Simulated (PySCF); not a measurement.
C$_{5}$H$_{13}$NSi$_{3}$

Input

```
{"job": {"kind": "nmr", "xc": "PBE0", "basis": "pcSseg-1"}, "charge": 0, "multiplicity": 1}
C      2.236451    -1.046188     0.811223
C      1.475997     0.254983     0.547563
Si     1.851357     0.921032    -1.200490
Si    -0.374462     0.024055     0.927369
C     -1.512058     1.505735     0.488079
Si    -2.386990     0.547360    -0.918571
C     -1.304026    -0.987440    -0.443604
C     -2.040401    -2.081207     0.058312
N     -2.653095    -2.948345     0.495367
H      3.306461    -0.911850     0.658719
H      2.081729    -1.389281     1.833275
H      1.899393    -1.835033     0.141635
H      1.844024     1.002776     1.257146
H      3.298919     1.116997    -1.326209
H      1.165625     2.198552    -1.408133
H      1.417909    -0.043099    -2.216276
H     -0.571710    -0.519672     2.278023
H     -0.999956     2.411712     0.177583
H     -2.177882     1.789096     1.298440
H     -3.820987     0.339512    -0.737468
H     -2.080757     1.012874    -2.272428
H     -0.665953    -1.343181    -1.251973
```

Command:

```sh
OMP_NUM_THREADS=1 python probes_run.py task.json out
```

Geometry: GFN2-xTB.

Method: PBE0/pcSseg-1, SCF density, gas phase, non-relativistic (PySCF).

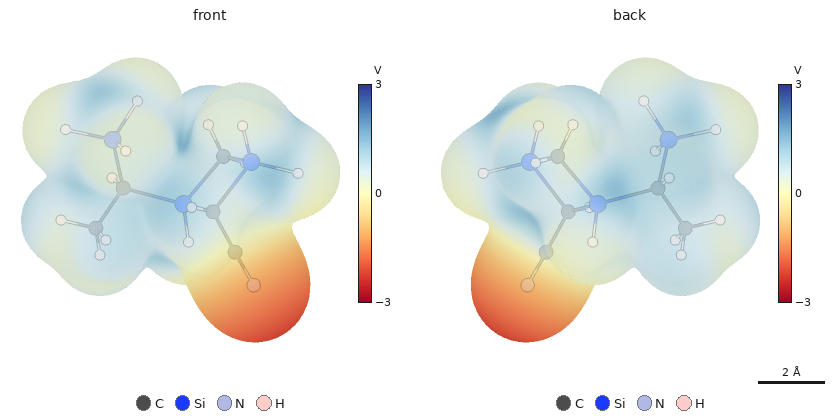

Figure 1. The molecular electrostatic potential painted on the density surface at 0.002 e/bohr³, seen from the front and from behind; red is negative and blue positive.

Question: Which sites attract a positive test charge, and which a negative one?

Answer: A positive charge is drawn to the negative regions and a negative charge to the positive ones. The most negative region (about −2.2 V) lies over N9, the most positive (about +1.5 V) over Si3, Si4 and Si6. N9 is a likely acceptor of a hydrogen bond.

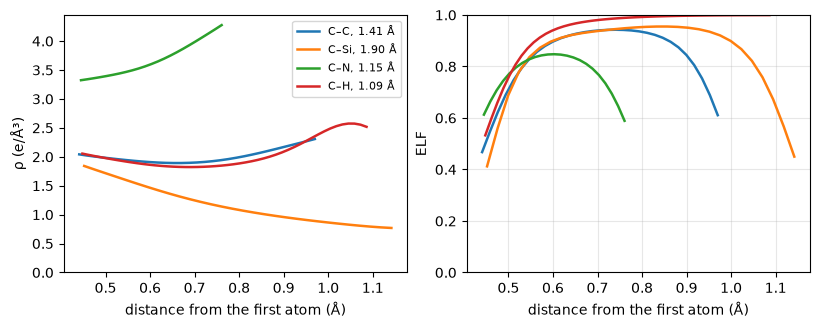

Figure 2. Electron density and electron localisation function along straight lines between neighbouring atoms. The curves leave out the atomic cores.

Question: Compare the contacts.

Answer: C–C (1.41 Å): the density is about 1.9 e/Å³ at the midpoint; the ELF peaks at about 0.95 between the atoms; localised, covalent bonding.
C–Si (1.90 Å): ρ is about 0.91 e/Å³ halfway; the ELF peaks at about 0.95 between the atoms: a covalent bond.
C–N (1.15 Å): ρ at the midpoint is about 3.5 e/Å³; the ELF peaks at about 0.85 between the atoms (a multiple bond).
C–H (1.09 Å): ρ is about 1.9 e/Å³ halfway; the ELF climbs to about 1 towards the hydrogen, as it does in any bond to H; a covalent bond by its length.

Cost: the PBE0/pcSseg-1 NMR shielding run behind this (22 atoms in its input) took 56 s of wall time on one thread of Arm Neoverse V2, with a peak memory of 1.1 GiB. The host was shared, so the time is rough.
